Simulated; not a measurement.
## Molecular dynamics, with input and output: CH5BClN (part 1 of 3)

- system: CH5BClN
- method: RKS PBE/STO-3G

It belongs to a series of runs on one base structure; here: dynamics from the start. Figures and captions count atoms from 1; the log counts them from 0 in places.

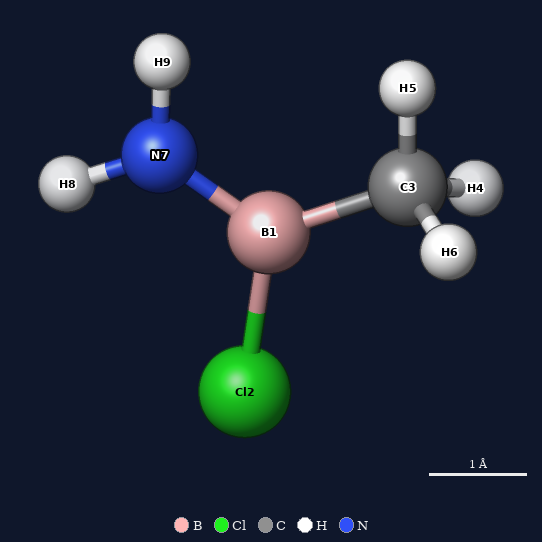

**Figure 1.** The structure as given in the input (ball-and-stick view, seen at a tilt; atoms are numbered from 1 in the order of the input). Bond lengths as drawn: B–C 1.58 Å, B–Cl 1.81 Å, B–N 1.40 Å, C–H 1.11 Å and H–N 1.05 Å.

Input
```yaml
crystal:
  periodic: [false, false, false]
  atoms:
    - { symbol: B, position_ang: [-0.033971, -0.127664, -0.066394] }
    - { symbol: Cl, position_ang: [-0.081264, -0.608181, 1.682174] }
    - { symbol: C, position_ang: [1.351481, 0.067363, -0.804054] }
    - { symbol: H, position_ang: [1.944357, -0.867957, -0.789673] }
    - { symbol: H, position_ang: [1.225635, 0.372042, -1.8593] }
    - { symbol: H, position_ang: [1.966993, 0.83701, -0.299277] }
    - { symbol: "N", position_ang: [-1.265889, 0.055265, -0.695586] }
    - { symbol: H, position_ang: [-2.19034, -0.064719, -0.219206] }
    - { symbol: H, position_ang: [-1.356802, 0.336742, -1.699485] }
basis:
  gaussian: { orbitals: STO-3G }
hamiltonian:
  xc: pbe
md:
  timestep: 0.5
  n_steps: 250
  ensemble: nve
  temperature: 1000.0
  initial_velocities: maxwell_boltzmann
  seed: 549511
```

Launched with:
```bash
dft run input.yaml --threads 1 --pin off --max-ram 2048MiB --backend cpu --events-out ev --progress --plain --runs-dir out
```

The program's output
```
Engine: dft, x86_64-unknown-linux-gnu
Functional definition: PBE
  parameter kappa = 0.804
  parameter beta = 0.06672455060314922
  exchange = pbe_x(kappa = kappa, mu = beta*pi^2/3)
  correlation = pbe_c(beta = beta)
410 factors; integrals over basis functions are off by at most 1.4e-5 eV
mean field evaluation 1: about -15622.1571 eV, gradient 1.6e1 eV
mean field evaluation 2: about -15620.9446 eV, gradient 2.7e1 eV
mean field evaluation 4: about -15623.0158 eV, gradient 1.0e0 eV
mean field evaluation 8: about -15622.9277 eV, gradient 1.9e-2 eV
mean field -15622.92774860 eV, -574.1320051601 hartree, gradient 5.9e-6 eV, S^2 0.000000; 0 other end points of the search recorded, 0 dependent functions left out
the calculation of the forces begins
reference -15622.92777168 eV, -574.1320060083 hartree; 20, 20 occupied and 9, 9 virtual orbitals, 410 factors
md step     0: t =     0.00 fs  T =  1000.0 K  F+E_penalty+E_count = -15622.92774860 eV  E_kin = 0.904820 eV  conserved = -15622.02292860 eV  (21 SCF iters)
these checks for a lower state are left out or cut short: starts, cluster_reference, orbital_swaps, neighbouring_geometries, increment
410 factors; integrals over basis functions are off by at most 1.5e-5 eV
mean field evaluation 16: about -15623.0077 eV, gradient 3.1e-3 eV
mean field -15622.91360558 eV, -574.1314854139 hartree, gradient 2.6e-5 eV, S^2 0.000000; 0 other end points of the search recorded, 0 dependent functions left out
the calculation of the forces begins
reference -15622.91362868 eV, -574.1314862629 hartree; 20, 20 occupied and 9, 9 virtual orbitals, 410 factors
md step     1: t =     0.50 fs  T =   984.5 K  F+E_penalty+E_count = -15622.91360558 eV  E_kin = 0.890806 eV  conserved = -15622.02279954 eV  (23 SCF iters)
[... from here on the SCF iterations and repeated set-up lines of each step are left out, up to the last step ...]
md step     2: t =     1.00 fs  T =   941.3 K  F+E_penalty+E_count = -15622.87407511 eV  E_kin = 0.851731 eV  conserved = -15622.02234368 eV  (25 SCF iters)
md step     3: t =     1.50 fs  T =   878.4 K  F+E_penalty+E_count = -15622.81654998 eV  E_kin = 0.794821 eV  conserved = -15622.02172857 eV  (24 SCF iters)
md step     4: t =     2.00 fs  T =   806.6 K  F+E_penalty+E_count = -15622.75094227 eV  E_kin = 0.729813 eV  conserved = -15622.02112904 eV  (25 SCF iters)
md step     5: t =     2.50 fs  T =   736.3 K  F+E_penalty+E_count = -15622.68691602 eV  E_kin = 0.666237 eV  conserved = -15622.02067942 eV  (25 SCF iters)
md step     6: t =     3.00 fs  T =   675.6 K  F+E_penalty+E_count = -15622.63171436 eV  E_kin = 0.611256 eV  conserved = -15622.02045795 eV  (24 SCF iters)
md step     7: t =     3.50 fs  T =   628.2 K  F+E_penalty+E_count = -15622.58887669 eV  E_kin = 0.568390 eV  conserved = -15622.02048654 eV  (24 SCF iters)
md step     8: t =     4.00 fs  T =   593.7 K  F+E_penalty+E_count = -15622.55789308 eV  E_kin = 0.537161 eV  conserved = -15622.02073223 eV  (24 SCF iters)
md step     9: t =     4.50 fs  T =   567.7 K  F+E_penalty+E_count = -15622.53478648 eV  E_kin = 0.513681 eV  conserved = -15622.02110596 eV  (24 SCF iters)
md step    10: t =     5.00 fs  T =   543.9 K  F+E_penalty+E_count = -15622.51360993 eV  E_kin = 0.492142 eV  conserved = -15622.02146837 eV  (24 SCF iters)
md step    11: t =     5.50 fs  T =   516.2 K  F+E_penalty+E_count = -15622.48872363 eV  E_kin = 0.467069 eV  conserved = -15622.02165460 eV  (24 SCF iters)
md step    12: t =     6.00 fs  T =   481.7 K  F+E_penalty+E_count = -15622.45739115 eV  E_kin = 0.435857 eV  conserved = -15622.02153408 eV  (24 SCF iters)
md step    13: t =     6.50 fs  T =   442.8 K  F+E_penalty+E_count = -15622.42173937 eV  E_kin = 0.400646 eV  conserved = -15622.02109293 eV  (24 SCF iters)
md step    14: t =     7.00 fs  T =   407.1 K  F+E_penalty+E_count = -15622.38882815 eV  E_kin = 0.368334 eV  conserved = -15622.02049380 eV  (24 SCF iters)
md step    15: t =     7.50 fs  T =   384.6 K  F+E_penalty+E_count = -15622.36801613 eV  E_kin = 0.347977 eV  conserved = -15622.02003867 eV  (24 SCF iters)
md step    16: t =     8.00 fs  T =   382.7 K  F+E_penalty+E_count = -15622.36629679 eV  E_kin = 0.346288 eV  conserved = -15622.02000866 eV  (24 SCF iters)
md step    17: t =     8.50 fs  T =   401.8 K  F+E_penalty+E_count = -15622.38406160 eV  E_kin = 0.363592 eV  conserved = -15622.02046986 eV  (23 SCF iters)
md step    18: t =     9.00 fs  T =   434.2 K  F+E_penalty+E_count = -15622.41412564 eV  E_kin = 0.392911 eV  conserved = -15622.02121461 eV  (24 SCF iters)
md step    19: t =     9.50 fs  T =   467.4 K  F+E_penalty+E_count = -15622.44484909 eV  E_kin = 0.422949 eV  conserved = -15622.02190048 eV  (25 SCF iters)
md step    20: t =    10.00 fs  T =   489.7 K  F+E_penalty+E_count = -15622.46532655 eV  E_kin = 0.443065 eV  conserved = -15622.02226189 eV  (25 SCF iters)
md step    21: t =    10.50 fs  T =   494.4 K  F+E_penalty+E_count = -15622.46952731 eV  E_kin = 0.447303 eV  conserved = -15622.02222462 eV  (25 SCF iters)
md step    22: t =    11.00 fs  T =   481.6 K  F+E_penalty+E_count = -15622.45760760 eV  E_kin = 0.435729 eV  conserved = -15622.02187863 eV  (25 SCF iters)
md step    23: t =    11.50 fs  T =   456.7 K  F+E_penalty+E_count = -15622.43465820 eV  E_kin = 0.413270 eV  conserved = -15622.02138858 eV  (26 SCF iters)
md step    24: t =    12.00 fs  T =   428.0 K  F+E_penalty+E_count = -15622.40819343 eV  E_kin = 0.387278 eV  conserved = -15622.02091503 eV  (26 SCF iters)
md step    25: t =    12.50 fs  T =   403.4 K  F+E_penalty+E_count = -15622.38560529 eV  E_kin = 0.365031 eV  conserved = -15622.02057463 eV  (26 SCF iters)
md step    26: t =    13.00 fs  T =   388.8 K  F+E_penalty+E_count = -15622.37226411 eV  E_kin = 0.351836 eV  conserved = -15622.02042807 eV  (26 SCF iters)
md step    27: t =    13.50 fs  T =   386.8 K  F+E_penalty+E_count = -15622.37050188 eV  E_kin = 0.350019 eV  conserved = -15622.02048245 eV  (26 SCF iters)
md step    28: t =    14.00 fs  T =   396.5 K  F+E_penalty+E_count = -15622.37947734 eV  E_kin = 0.358781 eV  conserved = -15622.02069656 eV  (26 SCF iters)
md step    29: t =    14.50 fs  T =   414.3 K  F+E_penalty+E_count = -15622.39582372 eV  E_kin = 0.374830 eV  conserved = -15622.02099337 eV  (26 SCF iters)
md step    30: t =    15.00 fs  T =   435.0 K  F+E_penalty+E_count = -15622.41488223 eV  E_kin = 0.393605 eV  conserved = -15622.02127705 eV  (27 SCF iters)
md step    31: t =    15.50 fs  T =   454.0 K  F+E_penalty+E_count = -15622.43223016 eV  E_kin = 0.410776 eV  conserved = -15622.02145455 eV  (26 SCF iters)
md step    32: t =    16.00 fs  T =   468.2 K  F+E_penalty+E_count = -15622.44513751 eV  E_kin = 0.423677 eV  conserved = -15622.02146066 eV  (25 SCF iters)
md step    33: t =    16.50 fs  T =   477.7 K  F+E_penalty+E_count = -15622.45355475 eV  E_kin = 0.432271 eV  conserved = -15622.02128374 eV  (25 SCF iters)
md step    34: t =    17.00 fs  T =   485.4 K  F+E_penalty+E_count = -15622.46022152 eV  E_kin = 0.439228 eV  conserved = -15622.02099308 eV  (26 SCF iters)
md step    35: t =    17.50 fs  T =   496.0 K  F+E_penalty+E_count = -15622.46952112 eV  E_kin = 0.448778 eV  conserved = -15622.02074274 eV  (22 SCF iters)
md step    36: t =    18.00 fs  T =   513.3 K  F+E_penalty+E_count = -15622.48511247 eV  E_kin = 0.464403 eV  conserved = -15622.02070997 eV  (27 SCF iters)
md step    37: t =    18.50 fs  T =   537.5 K  F+E_penalty+E_count = -15622.50732208 eV  E_kin = 0.486348 eV  conserved = -15622.02097405 eV  (27 SCF iters)
md step    38: t =    19.00 fs  T =   564.3 K  F+E_penalty+E_count = -15622.53202776 eV  E_kin = 0.510587 eV  conserved = -15622.02144108 eV  (27 SCF iters)
md step    39: t =    19.50 fs  T =   585.9 K  F+E_penalty+E_count = -15622.55207693 eV  E_kin = 0.530177 eV  conserved = -15622.02189983 eV  (26 SCF iters)
md step    40: t =    20.00 fs  T =   594.9 K  F+E_penalty+E_count = -15622.56042249 eV  E_kin = 0.538260 eV  conserved = -15622.02216202 eV  (26 SCF iters)
md step    41: t =    20.50 fs  T =   586.7 K  F+E_penalty+E_count = -15622.55297174 eV  E_kin = 0.530813 eV  conserved = -15622.02215826 eV  (26 SCF iters)
md step    42: t =    21.00 fs  T =   561.2 K  F+E_penalty+E_count = -15622.52971207 eV  E_kin = 0.507776 eV  conserved = -15622.02193577 eV  (26 SCF iters)
md step    43: t =    21.50 fs  T =   522.2 K  F+E_penalty+E_count = -15622.49406573 eV  E_kin = 0.472465 eV  conserved = -15622.02160023 eV  (26 SCF iters)
md step    44: t =    22.00 fs  T =   475.3 K  F+E_penalty+E_count = -15622.45129878 eV  E_kin = 0.430042 eV  conserved = -15622.02125683 eV  (26 SCF iters)
md step    45: t =    22.50 fs  T =   426.5 K  F+E_penalty+E_count = -15622.40686802 eV  E_kin = 0.385889 eV  conserved = -15622.02097875 eV  (26 SCF iters)
md step    46: t =    23.00 fs  T =   380.7 K  F+E_penalty+E_count = -15622.36523228 eV  E_kin = 0.344430 eV  conserved = -15622.02080217 eV  (26 SCF iters)
md step    47: t =    23.50 fs  T =   341.0 K  F+E_penalty+E_count = -15622.32926984 eV  E_kin = 0.308541 eV  conserved = -15622.02072861 eV  (26 SCF iters)
md step    48: t =    24.00 fs  T =   308.9 K  F+E_penalty+E_count = -15622.30021027 eV  E_kin = 0.279466 eV  conserved = -15622.02074434 eV  (26 SCF iters)
md step    49: t =    24.50 fs  T =   284.0 K  F+E_penalty+E_count = -15622.27782969 eV  E_kin = 0.256995 eV  conserved = -15622.02083517 eV  (25 SCF iters)
md step    50: t =    25.00 fs  T =   264.9 K  F+E_penalty+E_count = -15622.26070903 eV  E_kin = 0.239725 eV  conserved = -15622.02098382 eV  (26 SCF iters)
md step    51: t =    25.50 fs  T =   249.2 K  F+E_penalty+E_count = -15622.24658527 eV  E_kin = 0.225438 eV  conserved = -15622.02114764 eV  (26 SCF iters)
md step    52: t =    26.00 fs  T =   234.1 K  F+E_penalty+E_count = -15622.23307906 eV  E_kin = 0.211834 eV  conserved = -15622.02124492 eV  (21 SCF iters)
md step    53: t =    26.50 fs  T =   218.6 K  F+E_penalty+E_count = -15622.21897719 eV  E_kin = 0.197799 eV  conserved = -15622.02117771 eV  (25 SCF iters)
md step    54: t =    27.00 fs  T =   204.2 K  F+E_penalty+E_count = -15622.20566019 eV  E_kin = 0.184755 eV  conserved = -15622.02090564 eV  (24 SCF iters)
md step    55: t =    27.50 fs  T =   195.7 K  F+E_penalty+E_count = -15622.19758620 eV  E_kin = 0.177071 eV  conserved = -15622.02051568 eV  (25 SCF iters)
md step    56: t =    28.00 fs  T =   199.7 K  F+E_penalty+E_count = -15622.20087520 eV  E_kin = 0.180669 eV  conserved = -15622.02020587 eV  (24 SCF iters)
md step    57: t =    28.50 fs  T =   221.2 K  F+E_penalty+E_count = -15622.22030418 eV  E_kin = 0.200139 eV  conserved = -15622.02016542 eV  (25 SCF iters)
md step    58: t =    29.00 fs  T =   260.9 K  F+E_penalty+E_count = -15622.25648470 eV  E_kin = 0.236041 eV  conserved = -15622.02044336 eV  (24 SCF iters)
md step    59: t =    29.50 fs  T =   314.1 K  F+E_penalty+E_count = -15622.30512920 eV  E_kin = 0.284208 eV  conserved = -15622.02092146 eV  (24 SCF iters)
md step    60: t =    30.00 fs  T =   372.9 K  F+E_penalty+E_count = -15622.35880512 eV  E_kin = 0.337398 eV  conserved = -15622.02140730 eV  (25 SCF iters)
md step    61: t =    30.50 fs  T =   428.9 K  F+E_penalty+E_count = -15622.40985849 eV  E_kin = 0.388110 eV  conserved = -15622.02174866 eV  (25 SCF iters)
md step    62: t =    31.00 fs  T =   476.3 K  F+E_penalty+E_count = -15622.45280712 eV  E_kin = 0.430921 eV  conserved = -15622.02188615 eV  (24 SCF iters)
md step    63: t =    31.50 fs  T =   512.3 K  F+E_penalty+E_count = -15622.48535953 eV  E_kin = 0.463521 eV  conserved = -15622.02183807 eV  (24 SCF iters)
md step    64: t =    32.00 fs  T =   537.7 K  F+E_penalty+E_count = -15622.50821116 eV  E_kin = 0.486549 eV  conserved = -15622.02166223 eV  (25 SCF iters)
md step    65: t =    32.50 fs  T =   555.6 K  F+E_penalty+E_count = -15622.52416787 eV  E_kin = 0.502743 eV  conserved = -15622.02142503 eV  (23 SCF iters)
md step    66: t =    33.00 fs  T =   570.1 K  F+E_penalty+E_count = -15622.53704356 eV  E_kin = 0.515846 eV  conserved = -15622.02119717 eV  (25 SCF iters)
md step    67: t =    33.50 fs  T =   585.1 K  F+E_penalty+E_count = -15622.55049287 eV  E_kin = 0.529443 eV  conserved = -15622.02104945 eV  (24 SCF iters)
md step    68: t =    34.00 fs  T =   603.2 K  F+E_penalty+E_count = -15622.56685858 eV  E_kin = 0.545816 eV  conserved = -15622.02104245 eV  (24 SCF iters)
md step    69: t =    34.50 fs  T =   624.5 K  F+E_penalty+E_count = -15622.58622090 eV  E_kin = 0.565018 eV  conserved = -15622.02120290 eV  (24 SCF iters)
md step    70: t =    35.00 fs  T =   646.0 K  F+E_penalty+E_count = -15622.60602507 eV  E_kin = 0.584527 eV  conserved = -15622.02149800 eV  (23 SCF iters)
md step    71: t =    35.50 fs  T =   662.9 K  F+E_penalty+E_count = -15622.62165200 eV  E_kin = 0.599822 eV  conserved = -15622.02182992 eV  (24 SCF iters)
md step    72: t =    36.00 fs  T =   669.6 K  F+E_penalty+E_count = -15622.62796185 eV  E_kin = 0.605894 eV  conserved = -15622.02206813 eV  (26 SCF iters)
md step    73: t =    36.50 fs  T =   662.3 K  F+E_penalty+E_count = -15622.62133125 eV  E_kin = 0.599232 eV  conserved = -15622.02209893 eV  (26 SCF iters)
md step    74: t =    37.00 fs  T =   640.5 K  F+E_penalty+E_count = -15622.60138678 eV  E_kin = 0.579507 eV  conserved = -15622.02187978 eV  (27 SCF iters)
md step    75: t =    37.50 fs  T =   608.0 K  F+E_penalty+E_count = -15622.57159800 eV  E_kin = 0.550122 eV  conserved = -15622.02147646 eV  (26 SCF iters)
md step    76: t =    38.00 fs  T =   571.6 K  F+E_penalty+E_count = -15622.53821860 eV  E_kin = 0.517169 eV  conserved = -15622.02104946 eV  (27 SCF iters)
md step    77: t =    38.50 fs  T =   538.3 K  F+E_penalty+E_count = -15622.50784469 eV  E_kin = 0.487074 eV  conserved = -15622.02077115 eV  (26 SCF iters)
md step    78: t =    39.00 fs  T =   512.9 K  F+E_penalty+E_count = -15622.48482618 eV  E_kin = 0.464103 eV  conserved = -15622.02072298 eV  (26 SCF iters)
md step    79: t =    39.50 fs  T =   496.4 K  F+E_penalty+E_count = -15622.47001336 eV  E_kin = 0.449152 eV  conserved = -15622.02086138 eV  (25 SCF iters)
md step    80: t =    40.00 fs  T =   486.6 K  F+E_penalty+E_count = -15622.46134260 eV  E_kin = 0.440266 eV  conserved = -15622.02107657 eV  (25 SCF iters)
md step    81: t =    40.50 fs  T =   479.9 K  F+E_penalty+E_count = -15622.45546055 eV  E_kin = 0.434191 eV  conserved = -15622.02126972 eV  (25 SCF iters)
md step    82: t =    41.00 fs  T =   472.9 K  F+E_penalty+E_count = -15622.44926404 eV  E_kin = 0.427880 eV  conserved = -15622.02138395 eV  (25 SCF iters)
md step    83: t =    41.50 fs  T =   463.6 K  F+E_penalty+E_count = -15622.44085122 eV  E_kin = 0.419456 eV  conserved = -15622.02139480 eV  (25 SCF iters)
md step    84: t =    42.00 fs  T =   451.6 K  F+E_penalty+E_count = -15622.42995491 eV  E_kin = 0.408653 eV  conserved = -15622.02130171 eV  (25 SCF iters)
md step    85: t =    42.50 fs  T =   438.6 K  F+E_penalty+E_count = -15622.41796793 eV  E_kin = 0.396838 eV  conserved = -15622.02113013 eV  (25 SCF iters)
md step    86: t =    43.00 fs  T =   427.3 K  F+E_penalty+E_count = -15622.40753201 eV  E_kin = 0.386599 eV  conserved = -15622.02093334 eV  (26 SCF iters)
md step    87: t =    43.50 fs  T =   421.0 K  F+E_penalty+E_count = -15622.40171013 eV  E_kin = 0.380935 eV  conserved = -15622.02077479 eV  (25 SCF iters)
md step    88: t =    44.00 fs  T =   422.5 K  F+E_penalty+E_count = -15622.40299961 eV  E_kin = 0.382296 eV  conserved = -15622.02070326 eV  (23 SCF iters)
md step    89: t =    44.50 fs  T =   433.0 K  F+E_penalty+E_count = -15622.41254875 eV  E_kin = 0.391806 eV  conserved = -15622.02074249 eV  (26 SCF iters)
md step    90: t =    45.00 fs  T =   451.9 K  F+E_penalty+E_count = -15622.42977580 eV  E_kin = 0.408885 eV  conserved = -15622.02089102 eV  (25 SCF iters)
md step    91: t =    45.50 fs  T =   476.6 K  F+E_penalty+E_count = -15622.45239418 eV  E_kin = 0.431270 eV  conserved = -15622.02112444 eV  (26 SCF iters)
md step    92: t =    46.00 fs  T =   503.4 K  F+E_penalty+E_count = -15622.47683300 eV  E_kin = 0.455447 eV  conserved = -15622.02138555 eV  (26 SCF iters)
md step    93: t =    46.50 fs  T =   527.8 K  F+E_penalty+E_count = -15622.49916791 eV  E_kin = 0.477585 eV  conserved = -15622.02158296 eV  (26 SCF iters)
md step    94: t =    47.00 fs  T =   546.9 K  F+E_penalty+E_count = -15622.51651802 eV  E_kin = 0.494889 eV  conserved = -15622.02162914 eV  (25 SCF iters)
md step    95: t =    47.50 fs  T =   560.1 K  F+E_penalty+E_count = -15622.52832713 eV  E_kin = 0.506824 eV  conserved = -15622.02150298 eV  (25 SCF iters)
md step    96: t =    48.00 fs  T =   569.6 K  F+E_penalty+E_count = -15622.53663739 eV  E_kin = 0.515361 eV  conserved = -15622.02127637 eV  (25 SCF iters)
md step    97: t =    48.50 fs  T =   579.0 K  F+E_penalty+E_count = -15622.54500125 eV  E_kin = 0.523935 eV  conserved = -15622.02106631 eV  (25 SCF iters)
md step    98: t =    49.00 fs  T =   592.1 K  F+E_penalty+E_count = -15622.55672919 eV  E_kin = 0.535775 eV  conserved = -15622.02095426 eV  (25 SCF iters)
md step    99: t =    49.50 fs  T =   610.8 K  F+E_penalty+E_count = -15622.57361756 eV  E_kin = 0.552662 eV  conserved = -15622.02095541 eV  (25 SCF iters)
md step   100: t =    50.00 fs  T =   635.0 K  F+E_penalty+E_count = -15622.59563873 eV  E_kin = 0.574590 eV  conserved = -15622.02104883 eV  (24 SCF iters)
md step   101: t =    50.50 fs  T =   663.1 K  F+E_penalty+E_count = -15622.62120695 eV  E_kin = 0.599994 eV  conserved = -15622.02121253 eV  (25 SCF iters)
md step   102: t =    51.00 fs  T =   692.0 K  F+E_penalty+E_count = -15622.64754468 eV  E_kin = 0.626126 eV  conserved = -15622.02141866 eV  (25 SCF iters)
md step   103: t =    51.50 fs  T =   717.9 K  F+E_penalty+E_count = -15622.67118366 eV  E_kin = 0.649570 eV  conserved = -15622.02161351 eV  (25 SCF iters)
md step   104: t =    52.00 fs  T =   737.3 K  F+E_penalty+E_count = -15622.68883779 eV  E_kin = 0.667113 eV  conserved = -15622.02172436 eV  (24 SCF iters)
md step   105: t =    52.50 fs  T =   748.0 K  F+E_penalty+E_count = -15622.69852691 eV  E_kin = 0.676830 eV  conserved = -15622.02169719 eV  (24 SCF iters)
md step   106: t =    53.00 fs  T =   750.3 K  F+E_penalty+E_count = -15622.70041273 eV  E_kin = 0.678881 eV  conserved = -15622.02153187 eV  (24 SCF iters)
md step   107: t =    53.50 fs  T =   746.6 K  F+E_penalty+E_count = -15622.69680191 eV  E_kin = 0.675507 eV  conserved = -15622.02129504 eV  (22 SCF iters)
md step   108: t =    54.00 fs  T =   740.5 K  F+E_penalty+E_count = -15622.69113116 eV  E_kin = 0.670032 eV  conserved = -15622.02109934 eV  (24 SCF iters)
md step   109: t =    54.50 fs  T =   735.2 K  F+E_penalty+E_count = -15622.68627098 eV  E_kin = 0.665219 eV  conserved = -15622.02105173 eV  (24 SCF iters)
md step   110: t =    55.00 fs  T =   731.3 K  F+E_penalty+E_count = -15622.68293101 eV  E_kin = 0.661737 eV  conserved = -15622.02119429 eV  (24 SCF iters)
md step   111: t =    55.50 fs  T =   726.7 K  F+E_penalty+E_count = -15622.67904309 eV  E_kin = 0.657569 eV  conserved = -15622.02147421 eV  (24 SCF iters)
md step   112: t =    56.00 fs  T =   717.0 K  F+E_penalty+E_count = -15622.67055978 eV  E_kin = 0.648793 eV  conserved = -15622.02176662 eV  (24 SCF iters)
md step   113: t =    56.50 fs  T =   697.8 K  F+E_penalty+E_count = -15622.65333045 eV  E_kin = 0.631394 eV  conserved = -15622.02193643 eV  (25 SCF iters)
md step   114: t =    57.00 fs  T =   666.7 K  F+E_penalty+E_count = -15622.62512425 eV  E_kin = 0.603220 eV  conserved = -15622.02190385 eV  (24 SCF iters)
md step   115: t =    57.50 fs  T =   624.6 K  F+E_penalty+E_count = -15622.58681724 eV  E_kin = 0.565139 eV  conserved = -15622.02167792 eV  (24 SCF iters)
md step   116: t =    58.00 fs  T =   575.7 K  F+E_penalty+E_count = -15622.54223226 eV  E_kin = 0.520888 eV  conserved = -15622.02134468 eV  (25 SCF iters)
md step   117: t =    58.50 fs  T =   525.9 K  F+E_penalty+E_count = -15622.49682035 eV  E_kin = 0.475806 eV  conserved = -15622.02101465 eV  (25 SCF iters)
md step   118: t =    59.00 fs  T =   480.9 K  F+E_penalty+E_count = -15622.45594154 eV  E_kin = 0.435170 eV  conserved = -15622.02077178 eV  (25 SCF iters)
```

The PBE/STO-3G dynamics run behind this (9 atoms in its input) took 3.7 min of wall time on one thread of Intel Xeon 6975P-C (Granite Rapids), with a peak memory of 0.099 GiB. The host was shared, and the program was a development build.
